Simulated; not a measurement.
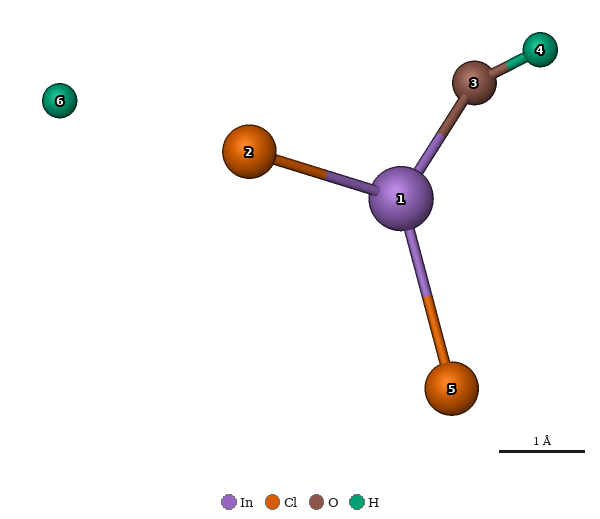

Fig. 1: The structure as given in the input (ball-and-stick view, seen at a tilt; atoms are numbered from 1 in the order of the input). Sticks mark near contacts. Bond lengths as drawn: Cl–In 2.33 to 2.34 Å, H–O 0.97 Å and In–O 1.99 Å.

Molecular dynamics, with input and output: InH2Cl2O (part 1 of 3)

InH2Cl2O, multiplicity 2, computed with UKS r2SCAN-D4/def2-SVP.

It belongs to a series of runs on one base structure; here: dynamics from the highest image of the converged band. Figures and captions count atoms from 1; the log counts them from 0 in places.

**Input**
```yaml
crystal:
  periodic: [false, false, false]
  atoms:
    - { symbol: In, position_ang: [0.009581, -0.088963, -0.053868] }
    - { symbol: Cl, position_ang: [-0.043926, -0.133094, 2.282918] }
    - { symbol: O, position_ang: [1.736356, -0.011345, -1.037796] }
    - { symbol: H, position_ang: [2.050912, -0.887146, -1.306292] }
    - { symbol: Cl, position_ang: [-2.032763, 0.061912, -1.17401] }
    - { symbol: H, position_ang: [-0.086659, 0.106735, 4.974148] }
magnetization:
  spin_polarized: true
  initial_magnetization: 1
basis:
  gaussian: { orbitals: def2-SVP }
hamiltonian:
  xc: r2scan
  dispersion: d4
md:
  timestep: 0.5
  n_steps: 200
  ensemble: nve
  temperature: 100.0
  initial_velocities: maxwell_boltzmann
  seed: 10234
```

Launch command:
```bash
dft run input.yaml --threads 4 --pin off --max-ram 5120MiB --backend cpu --events-out ev --progress --plain --runs-dir out
```

**Output**
```
Engine: dft, x86_64-unknown-linux-gnu
Functional definition: r2SCAN
  parameter k0 = 0.174
  parameter k1 = 0.065
  parameter a1 = 4.9479
  exchange = r2scan_x(k0 = k0, k1 = k1, a1 = a1)
  correlation = r2scan_c
965 factors; their error is unknown
mean field evaluation 1: about -32281.8816 eV, gradient 4.2e1 eV
mean field evaluation 2: about -32159.3979 eV, gradient 1.2e2 eV
mean field evaluation 4: about -32287.8599 eV, gradient 1.3e1 eV
mean field evaluation 8: about -32288.8285 eV, gradient 2.3e-1 eV
mean field evaluation 16: about -32288.7939 eV, gradient 1.4e-4 eV
mean field -32288.79388487 eV, -1186.5912891383 hartree, gradient 7.1e-5 eV, S^2 0.750442; 0 other end points of the search recorded, 0 dependent functions left out
the calculation of the forces begins
reference -32288.79390758 eV, -1186.5912899732 hartree; 33, 32 occupied and 53, 54 virtual orbitals, 965 factors
md step     0: t =     0.00 fs  T =   100.0 K  F+E_penalty+E_count = -32288.82634532 eV  E_kin = 0.051704 eV  conserved = -32288.77464132 eV  (32 SCF iters)
these checks for a lower state are left out or cut short: starts, cluster_reference, orbital_swaps, neighbouring_geometries, increment
965 factors; their error is unknown
mean field -32288.79367655 eV, -1186.5912814830 hartree, gradient 2.7e-5 eV, S^2 0.750444; 0 other end points of the search recorded, 0 dependent functions left out
the calculation of the forces begins
reference -32288.79369927 eV, -1186.5912823179 hartree; 33, 32 occupied and 53, 54 virtual orbitals, 965 factors
md step     1: t =     0.50 fs  T =    99.6 K  F+E_penalty+E_count = -32288.82614248 eV  E_kin = 0.051505 eV  conserved = -32288.77463747 eV  (33 SCF iters)
[... from here on the SCF iterations and repeated set-up lines of each step are left out, up to the last step ...]
md step     2: t =     1.00 fs  T =    98.7 K  F+E_penalty+E_count = -32288.82565408 eV  E_kin = 0.051022 eV  conserved = -32288.77463226 eV  (32 SCF iters)
md step     3: t =     1.50 fs  T =    97.3 K  F+E_penalty+E_count = -32288.82495399 eV  E_kin = 0.050326 eV  conserved = -32288.77462798 eV  (34 SCF iters)
md step     4: t =     2.00 fs  T =    95.7 K  F+E_penalty+E_count = -32288.82410429 eV  E_kin = 0.049478 eV  conserved = -32288.77462634 eV  (32 SCF iters)
md step     5: t =     2.50 fs  T =    93.8 K  F+E_penalty+E_count = -32288.82312938 eV  E_kin = 0.048502 eV  conserved = -32288.77462752 eV  (33 SCF iters)
md step     6: t =     3.00 fs  T =    91.6 K  F+E_penalty+E_count = -32288.82201297 eV  E_kin = 0.047383 eV  conserved = -32288.77463012 eV  (33 SCF iters)
md step     7: t =     3.50 fs  T =    89.1 K  F+E_penalty+E_count = -32288.82071938 eV  E_kin = 0.046087 eV  conserved = -32288.77463189 eV  (35 SCF iters)
md step     8: t =     4.00 fs  T =    86.3 K  F+E_penalty+E_count = -32288.81922706 eV  E_kin = 0.044596 eV  conserved = -32288.77463104 eV  (34 SCF iters)
md step     9: t =     4.50 fs  T =    83.0 K  F+E_penalty+E_count = -32288.81755523 eV  E_kin = 0.042928 eV  conserved = -32288.77462716 eV  (35 SCF iters)
md step    10: t =     5.00 fs  T =    79.6 K  F+E_penalty+E_count = -32288.81576974 eV  E_kin = 0.041148 eV  conserved = -32288.77462149 eV  (34 SCF iters)
md step    11: t =     5.50 fs  T =    76.1 K  F+E_penalty+E_count = -32288.81396452 eV  E_kin = 0.039349 eV  conserved = -32288.77461586 eV  (35 SCF iters)
md step    12: t =     6.00 fs  T =    72.8 K  F+E_penalty+E_count = -32288.81222984 eV  E_kin = 0.037617 eV  conserved = -32288.77461237 eV  (33 SCF iters)
md step    13: t =     6.50 fs  T =    69.6 K  F+E_penalty+E_count = -32288.81062082 eV  E_kin = 0.036009 eV  conserved = -32288.77461199 eV  (28 SCF iters)
md step    14: t =     7.00 fs  T =    66.8 K  F+E_penalty+E_count = -32288.80914276 eV  E_kin = 0.034529 eV  conserved = -32288.77461419 eV  (29 SCF iters)
md step    15: t =     7.50 fs  T =    64.1 K  F+E_penalty+E_count = -32288.80775954 eV  E_kin = 0.033142 eV  conserved = -32288.77461719 eV  (29 SCF iters)
md step    16: t =     8.00 fs  T =    61.5 K  F+E_penalty+E_count = -32288.80642189 eV  E_kin = 0.031803 eV  conserved = -32288.77461876 eV  (29 SCF iters)
md step    17: t =     8.50 fs  T =    59.0 K  F+E_penalty+E_count = -32288.80510228 eV  E_kin = 0.030485 eV  conserved = -32288.77461734 eV  (29 SCF iters)
md step    18: t =     9.00 fs  T =    56.5 K  F+E_penalty+E_count = -32288.80381955 eV  E_kin = 0.029207 eV  conserved = -32288.77461289 eV  (27 SCF iters)
md step    19: t =     9.50 fs  T =    54.2 K  F+E_penalty+E_count = -32288.80263985 eV  E_kin = 0.028033 eV  conserved = -32288.77460699 eV  (29 SCF iters)
md step    20: t =    10.00 fs  T =    52.3 K  F+E_penalty+E_count = -32288.80165205 eV  E_kin = 0.027050 eV  conserved = -32288.77460218 eV  (33 SCF iters)
md step    21: t =    10.50 fs  T =    50.9 K  F+E_penalty+E_count = -32288.80092927 eV  E_kin = 0.026329 eV  conserved = -32288.77460052 eV  (28 SCF iters)
md step    22: t =    11.00 fs  T =    50.1 K  F+E_penalty+E_count = -32288.80049712 eV  E_kin = 0.025895 eV  conserved = -32288.77460252 eV  (28 SCF iters)
md step    23: t =    11.50 fs  T =    49.7 K  F+E_penalty+E_count = -32288.80032604 eV  E_kin = 0.025719 eV  conserved = -32288.77460681 eV  (27 SCF iters)
md step    24: t =    12.00 fs  T =    49.8 K  F+E_penalty+E_count = -32288.80035207 eV  E_kin = 0.025741 eV  conserved = -32288.77461095 eV  (28 SCF iters)
md step    25: t =    12.50 fs  T =    50.1 K  F+E_penalty+E_count = -32288.80051446 eV  E_kin = 0.025902 eV  conserved = -32288.77461273 eV  (28 SCF iters)
md step    26: t =    13.00 fs  T =    50.6 K  F+E_penalty+E_count = -32288.80078932 eV  E_kin = 0.026178 eV  conserved = -32288.77461133 eV  (28 SCF iters)
md step    27: t =    13.50 fs  T =    51.4 K  F+E_penalty+E_count = -32288.80120221 eV  E_kin = 0.026595 eV  conserved = -32288.77460763 eV  (28 SCF iters)
md step    28: t =    14.00 fs  T =    52.6 K  F+E_penalty+E_count = -32288.80181423 eV  E_kin = 0.027211 eV  conserved = -32288.77460367 eV  (28 SCF iters)
md step    29: t =    14.50 fs  T =    54.3 K  F+E_penalty+E_count = -32288.80268995 eV  E_kin = 0.028088 eV  conserved = -32288.77460160 eV  (27 SCF iters)
md step    30: t =    15.00 fs  T =    56.6 K  F+E_penalty+E_count = -32288.80386349 eV  E_kin = 0.029261 eV  conserved = -32288.77460265 eV  (28 SCF iters)
md step    31: t =    15.50 fs  T =    59.4 K  F+E_penalty+E_count = -32288.80531884 eV  E_kin = 0.030712 eV  conserved = -32288.77460659 eV  (28 SCF iters)
md step    32: t =    16.00 fs  T =    62.6 K  F+E_penalty+E_count = -32288.80699309 eV  E_kin = 0.032381 eV  conserved = -32288.77461186 eV  (35 SCF iters)
md step    33: t =    16.50 fs  T =    66.1 K  F+E_penalty+E_count = -32288.80880069 eV  E_kin = 0.034184 eV  conserved = -32288.77461628 eV  (34 SCF iters)
md step    34: t =    17.00 fs  T =    69.7 K  F+E_penalty+E_count = -32288.81066710 eV  E_kin = 0.036049 eV  conserved = -32288.77461831 eV  (34 SCF iters)
md step    35: t =    17.50 fs  T =    73.4 K  F+E_penalty+E_count = -32288.81255478 eV  E_kin = 0.037937 eV  conserved = -32288.77461749 eV  (33 SCF iters)
md step    36: t =    18.00 fs  T =    77.1 K  F+E_penalty+E_count = -32288.81446916 eV  E_kin = 0.039854 eV  conserved = -32288.77461516 eV  (35 SCF iters)
md step    37: t =    18.50 fs  T =    80.9 K  F+E_penalty+E_count = -32288.81644007 eV  E_kin = 0.041827 eV  conserved = -32288.77461353 eV  (34 SCF iters)
md step    38: t =    19.00 fs  T =    84.9 K  F+E_penalty+E_count = -32288.81848879 eV  E_kin = 0.043874 eV  conserved = -32288.77461458 eV  (33 SCF iters)
md step    39: t =    19.50 fs  T =    88.9 K  F+E_penalty+E_count = -32288.82059911 eV  E_kin = 0.045980 eV  conserved = -32288.77461887 eV  (34 SCF iters)
md step    40: t =    20.00 fs  T =    93.0 K  F+E_penalty+E_count = -32288.82270910 eV  E_kin = 0.048084 eV  conserved = -32288.77462525 eV  (34 SCF iters)
md step    41: t =    20.50 fs  T =    96.9 K  F+E_penalty+E_count = -32288.82472899 eV  E_kin = 0.050098 eV  conserved = -32288.77463142 eV  (33 SCF iters)
md step    42: t =    21.00 fs  T =   100.5 K  F+E_penalty+E_count = -32288.82657575 eV  E_kin = 0.051941 eV  conserved = -32288.77463519 eV  (33 SCF iters)
md step    43: t =    21.50 fs  T =   103.6 K  F+E_penalty+E_count = -32288.82820587 eV  E_kin = 0.053570 eV  conserved = -32288.77463555 eV  (32 SCF iters)
md step    44: t =    22.00 fs  T =   106.4 K  F+E_penalty+E_count = -32288.82962950 eV  E_kin = 0.054996 eV  conserved = -32288.77463307 eV  (34 SCF iters)
md step    45: t =    22.50 fs  T =   108.8 K  F+E_penalty+E_count = -32288.83089970 eV  E_kin = 0.056270 eV  conserved = -32288.77462960 eV  (34 SCF iters)
md step    46: t =    23.00 fs  T =   111.1 K  F+E_penalty+E_count = -32288.83208264 eV  E_kin = 0.057455 eV  conserved = -32288.77462722 eV  (32 SCF iters)
md step    47: t =    23.50 fs  T =   113.3 K  F+E_penalty+E_count = -32288.83322364 eV  E_kin = 0.058596 eV  conserved = -32288.77462737 eV  (34 SCF iters)
md step    48: t =    24.00 fs  T =   115.5 K  F+E_penalty+E_count = -32288.83432419 eV  E_kin = 0.059694 eV  conserved = -32288.77463014 eV  (33 SCF iters)
md step    49: t =    24.50 fs  T =   117.4 K  F+E_penalty+E_count = -32288.83533999 eV  E_kin = 0.060706 eV  conserved = -32288.77463431 eV  (33 SCF iters)
md step    50: t =    25.00 fs  T =   119.1 K  F+E_penalty+E_count = -32288.83620040 eV  E_kin = 0.061563 eV  conserved = -32288.77463787 eV  (33 SCF iters)
md step    51: t =    25.50 fs  T =   120.3 K  F+E_penalty+E_count = -32288.83684080 eV  E_kin = 0.062202 eV  conserved = -32288.77463893 eV  (34 SCF iters)
md step    52: t =    26.00 fs  T =   121.1 K  F+E_penalty+E_count = -32288.83723319 eV  E_kin = 0.062597 eV  conserved = -32288.77463666 eV  (34 SCF iters)
md step    53: t =    26.50 fs  T =   121.4 K  F+E_penalty+E_count = -32288.83740068 eV  E_kin = 0.062769 eV  conserved = -32288.77463135 eV  (33 SCF iters)
md step    54: t =    27.00 fs  T =   121.4 K  F+E_penalty+E_count = -32288.83741075 eV  E_kin = 0.062785 eV  conserved = -32288.77462560 eV  (33 SCF iters)
md step    55: t =    27.50 fs  T =   121.3 K  F+E_penalty+E_count = -32288.83734585 eV  E_kin = 0.062725 eV  conserved = -32288.77462118 eV  (33 SCF iters)
md step    56: t =    28.00 fs  T =   121.2 K  F+E_penalty+E_count = -32288.83727282 eV  E_kin = 0.062653 eV  conserved = -32288.77461945 eV  (33 SCF iters)
md step    57: t =    28.50 fs  T =   121.1 K  F+E_penalty+E_count = -32288.83722211 eV  E_kin = 0.062602 eV  conserved = -32288.77462027 eV  (33 SCF iters)
md step    58: t =    29.00 fs  T =   121.0 K  F+E_penalty+E_count = -32288.83718969 eV  E_kin = 0.062568 eV  conserved = -32288.77462215 eV  (34 SCF iters)
md step    59: t =    29.50 fs  T =   121.0 K  F+E_penalty+E_count = -32288.83715928 eV  E_kin = 0.062536 eV  conserved = -32288.77462307 eV  (33 SCF iters)
md step    60: t =    30.00 fs  T =   120.9 K  F+E_penalty+E_count = -32288.83713196 eV  E_kin = 0.062510 eV  conserved = -32288.77462160 eV  (34 SCF iters)
md step    61: t =    30.50 fs  T =   120.9 K  F+E_penalty+E_count = -32288.83714673 eV  E_kin = 0.062529 eV  conserved = -32288.77461754 eV  (34 SCF iters)
md step    62: t =    31.00 fs  T =   121.2 K  F+E_penalty+E_count = -32288.83728156 eV  E_kin = 0.062669 eV  conserved = -32288.77461207 eV  (34 SCF iters)
md step    63: t =    31.50 fs  T =   121.9 K  F+E_penalty+E_count = -32288.83763423 eV  E_kin = 0.063027 eV  conserved = -32288.77460702 eV  (33 SCF iters)
md step    64: t =    32.00 fs  T =   123.2 K  F+E_penalty+E_count = -32288.83829242 eV  E_kin = 0.063688 eV  conserved = -32288.77460409 eV  (34 SCF iters)
md step    65: t =    32.50 fs  T =   125.1 K  F+E_penalty+E_count = -32288.83930647 eV  E_kin = 0.064702 eV  conserved = -32288.77460407 eV  (34 SCF iters)
md step    66: t =    33.00 fs  T =   127.8 K  F+E_penalty+E_count = -32288.84067652 eV  E_kin = 0.066070 eV  conserved = -32288.77460653 eV  (34 SCF iters)
md step    67: t =    33.50 fs  T =   131.0 K  F+E_penalty+E_count = -32288.84235921 eV  E_kin = 0.067749 eV  conserved = -32288.77461002 eV  (34 SCF iters)
md step    68: t =    34.00 fs  T =   134.8 K  F+E_penalty+E_count = -32288.84429060 eV  E_kin = 0.069678 eV  conserved = -32288.77461277 eV  (34 SCF iters)
md step    69: t =    34.50 fs  T =   138.9 K  F+E_penalty+E_count = -32288.84641491 eV  E_kin = 0.071801 eV  conserved = -32288.77461347 eV  (34 SCF iters)
md step    70: t =    35.00 fs  T =   143.3 K  F+E_penalty+E_count = -32288.84870586 eV  E_kin = 0.074094 eV  conserved = -32288.77461205 eV  (33 SCF iters)
md step    71: t =    35.50 fs  T =   148.1 K  F+E_penalty+E_count = -32288.85117002 eV  E_kin = 0.076560 eV  conserved = -32288.77460978 eV  (34 SCF iters)
md step    72: t =    36.00 fs  T =   153.2 K  F+E_penalty+E_count = -32288.85383000 eV  E_kin = 0.079222 eV  conserved = -32288.77460850 eV  (33 SCF iters)
md step    73: t =    36.50 fs  T =   158.8 K  F+E_penalty+E_count = -32288.85669682 eV  E_kin = 0.082087 eV  conserved = -32288.77460997 eV  (33 SCF iters)
md step    74: t =    37.00 fs  T =   164.7 K  F+E_penalty+E_count = -32288.85974565 eV  E_kin = 0.085131 eV  conserved = -32288.77461465 eV  (33 SCF iters)
md step    75: t =    37.50 fs  T =   170.8 K  F+E_penalty+E_count = -32288.86290984 eV  E_kin = 0.088288 eV  conserved = -32288.77462147 eV  (34 SCF iters)
md step    76: t =    38.00 fs  T =   176.9 K  F+E_penalty+E_count = -32288.86609764 eV  E_kin = 0.091469 eV  conserved = -32288.77462830 eV  (33 SCF iters)
md step    77: t =    38.50 fs  T =   182.9 K  F+E_penalty+E_count = -32288.86922393 eV  E_kin = 0.094591 eV  conserved = -32288.77463292 eV  (34 SCF iters)
md step    78: t =    39.00 fs  T =   188.8 K  F+E_penalty+E_count = -32288.87224160 eV  E_kin = 0.097607 eV  conserved = -32288.77463434 eV  (33 SCF iters)
md step    79: t =    39.50 fs  T =   194.4 K  F+E_penalty+E_count = -32288.87515594 eV  E_kin = 0.100523 eV  conserved = -32288.77463279 eV  (33 SCF iters)
md step    80: t =    40.00 fs  T =   200.0 K  F+E_penalty+E_count = -32288.87801709 eV  E_kin = 0.103387 eV  conserved = -32288.77462982 eV  (33 SCF iters)
md step    81: t =    40.50 fs  T =   205.5 K  F+E_penalty+E_count = -32288.88089269 eV  E_kin = 0.106265 eV  conserved = -32288.77462742 eV  (33 SCF iters)
md step    82: t =    41.00 fs  T =   211.2 K  F+E_penalty+E_count = -32288.88383394 eV  E_kin = 0.109207 eV  conserved = -32288.77462717 eV  (34 SCF iters)
md step    83: t =    41.50 fs  T =   217.0 K  F+E_penalty+E_count = -32288.88684913 eV  E_kin = 0.112220 eV  conserved = -32288.77462954 eV  (32 SCF iters)
md step    84: t =    42.00 fs  T =   222.9 K  F+E_penalty+E_count = -32288.88989539 eV  E_kin = 0.115262 eV  conserved = -32288.77463370 eV  (33 SCF iters)
md step    85: t =    42.50 fs  T =   228.7 K  F+E_penalty+E_count = -32288.89289150 eV  E_kin = 0.118254 eV  conserved = -32288.77463795 eV  (33 SCF iters)
md step    86: t =    43.00 fs  T =   234.2 K  F+E_penalty+E_count = -32288.89574615 eV  E_kin = 0.121106 eV  conserved = -32288.77464044 eV  (33 SCF iters)
md step    87: t =    43.50 fs  T =   239.3 K  F+E_penalty+E_count = -32288.89838916 eV  E_kin = 0.123749 eV  conserved = -32288.77464008 eV  (33 SCF iters)
md step    88: t =    44.00 fs  T =   244.0 K  F+E_penalty+E_count = -32288.90079213 eV  E_kin = 0.126155 eV  conserved = -32288.77463722 eV  (33 SCF iters)
md step    89: t =    44.50 fs  T =   248.2 K  F+E_penalty+E_count = -32288.90296852 eV  E_kin = 0.128335 eV  conserved = -32288.77463320 eV  (33 SCF iters)
md step    90: t =    45.00 fs  T =   252.1 K  F+E_penalty+E_count = -32288.90495508 eV  E_kin = 0.130325 eV  conserved = -32288.77463020 eV  (33 SCF iters)
md step    91: t =    45.50 fs  T =   255.6 K  F+E_penalty+E_count = -32288.90678362 eV  E_kin = 0.132154 eV  conserved = -32288.77462970 eV  (34 SCF iters)
md step    92: t =    46.00 fs  T =   258.8 K  F+E_penalty+E_count = -32288.90846056 eV  E_kin = 0.133829 eV  conserved = -32288.77463178 eV  (32 SCF iters)
md step    93: t =    46.50 fs  T =   261.7 K  F+E_penalty+E_count = -32288.90996568 eV  E_kin = 0.135330 eV  conserved = -32288.77463527 eV  (33 SCF iters)
md step    94: t =    47.00 fs  T =   264.3 K  F+E_penalty+E_count = -32288.91127027 eV  E_kin = 0.136632 eV  conserved = -32288.77463806 eV  (33 SCF iters)
md step    95: t =    47.50 fs  T =   266.4 K  F+E_penalty+E_count = -32288.91236522 eV  E_kin = 0.137727 eV  conserved = -32288.77463851 eV  (34 SCF iters)
md step    96: t =    48.00 fs  T =   268.2 K  F+E_penalty+E_count = -32288.91328205 eV  E_kin = 0.138646 eV  conserved = -32288.77463618 eV  (34 SCF iters)
md step    97: t =    48.50 fs  T =   269.7 K  F+E_penalty+E_count = -32288.91409483 eV  E_kin = 0.139463 eV  conserved = -32288.77463199 eV  (34 SCF iters)
md step    98: t =    49.00 fs  T =   271.3 K  F+E_penalty+E_count = -32288.91490098 eV  E_kin = 0.140273 eV  conserved = -32288.77462776 eV  (33 SCF iters)
md step    99: t =    49.50 fs  T =   273.0 K  F+E_penalty+E_count = -32288.91578854 eV  E_kin = 0.141163 eV  conserved = -32288.77462552 eV  (34 SCF iters)
md step   100: t =    50.00 fs  T =   275.0 K  F+E_penalty+E_count = -32288.91680351 eV  E_kin = 0.142177 eV  conserved = -32288.77462629 eV  (33 SCF iters)
md step   101: t =    50.50 fs  T =   277.2 K  F+E_penalty+E_count = -32288.91793205 eV  E_kin = 0.143302 eV  conserved = -32288.77462985 eV  (33 SCF iters)
md step   102: t =    51.00 fs  T =   279.4 K  F+E_penalty+E_count = -32288.91910378 eV  E_kin = 0.144469 eV  conserved = -32288.77463478 eV  (33 SCF iters)
md step   103: t =    51.50 fs  T =   281.6 K  F+E_penalty+E_count = -32288.92021532 eV  E_kin = 0.145576 eV  conserved = -32288.77463886 eV  (32 SCF iters)
md step   104: t =    52.00 fs  T =   283.4 K  F+E_penalty+E_count = -32288.92116503 eV  E_kin = 0.146524 eV  conserved = -32288.77464095 eV  (33 SCF iters)
md step   105: t =    52.50 fs  T =   284.8 K  F+E_penalty+E_count = -32288.92188114 eV  E_kin = 0.147241 eV  conserved = -32288.77464030 eV  (33 SCF iters)
```

Time and hardware: the r2SCAN-D4/def2-SVP dynamics run behind this (6 atoms in its input) took 7.8 min of wall time on 4 threads of Intel Xeon at 2.8 GHz (Skylake/Cascade Lake), with a peak memory of 0.24 GiB. The host was shared, so the time is rough. The program was a development build.
